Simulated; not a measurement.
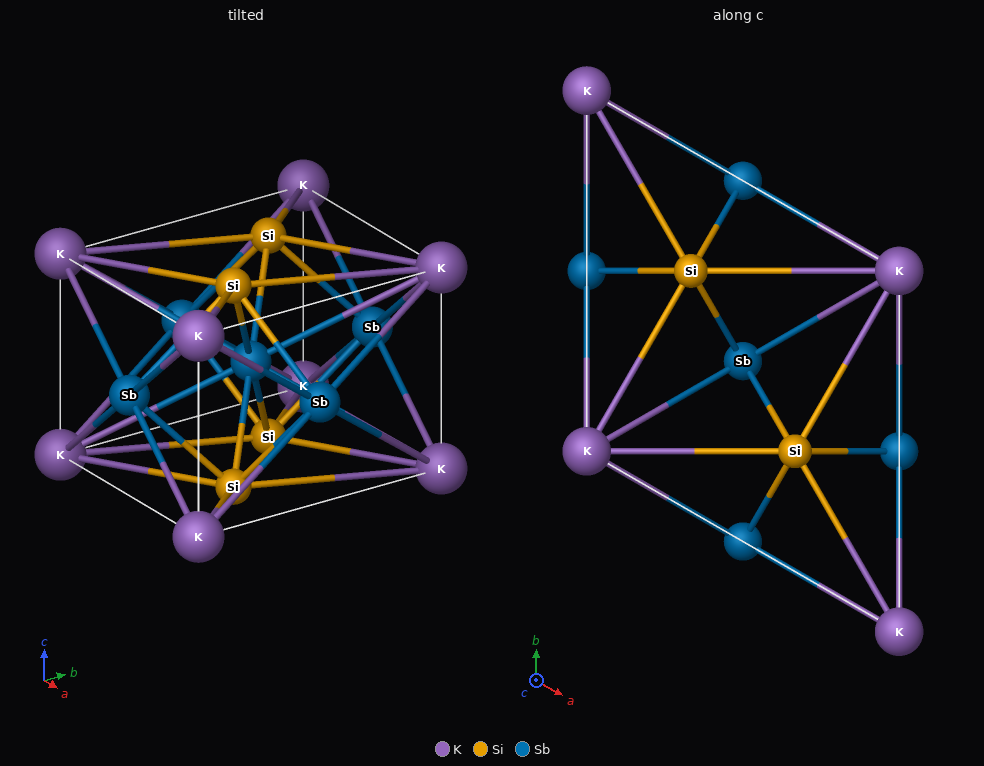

Structure drawing (ball-and-stick), viewed slightly off an axis and along the c axis. Atoms at the boundary of the conventional unit cell (the box) are drawn once for each face, edge or corner they touch. Cell: a = 7.19 Å, b = 7.19 Å, c = 3.85 Å, α = 90.00°, β = 90.00°, γ = 120.00°.

The model was built from a structure type filled with these elements by a generator (whether the compound takes this form wasn't checked). Earlier steps of the study may have refined or changed the cell and positions. It went into a calculation with the program.

Q: Describe the crystal.

A: Chemical formula KSi2Sb3. The structure has P6/mmm (No. 191) symmetry and a primitive hexagonal lattice. In terms of structure types, this is CeCo₃B₂ type. Cell content 1 K, 2 Si, 3 Sb; Z = 1. Si bonds to six Sb and three K (about 2.8 Å to Sb, 4.2 Å to K). Each Sb has four K and four Si in a distorted cubic arrangement (about 4.1 Å to K, 2.8 Å to Si). The bonds build a three-dimensional framework.

All computed values are from DFT PBE, scalar-relativistic, plane waves, PAW. Settings: wavefunction cutoff 420 eV, k-grid 6×6×10, Gaussian smearing of 0.1 eV, no spin polarisation.

Q: Classify it as metallic or gapped, with the value.

A: A metal: bands cross the Fermi level.

Q: What are the atomic charges by Bader's partition?

A: K +0.79 e; Si -0.15 e; Sb -0.16 e.

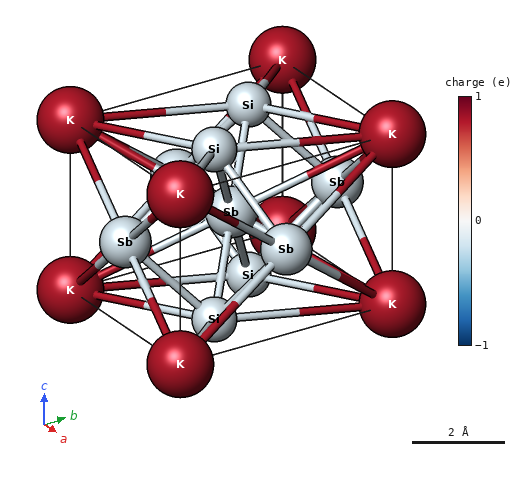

The atoms coloured by those charges. The run's cell of 6 atoms is drawn.

Q: Do the forces and the stress vanish for this geometry?

A: Yes. All forces vanish to within 0.01 eV/Å. The pressure is 0.0 GPa, close to zero.

Run time: the PBE single point behind this (6 atoms in its input) needed 3.5 min (wall time) on one thread of Intel Xeon at 2.7 GHz, with a peak memory of 0.82 GiB. Launch command: `dft run input.yaml --threads 1 --pin off --max-ram 2560MiB --backend cpu --events-out ev --progress --plain --runs-dir out`. The host was shared, so the time is rough. The program was a development build.
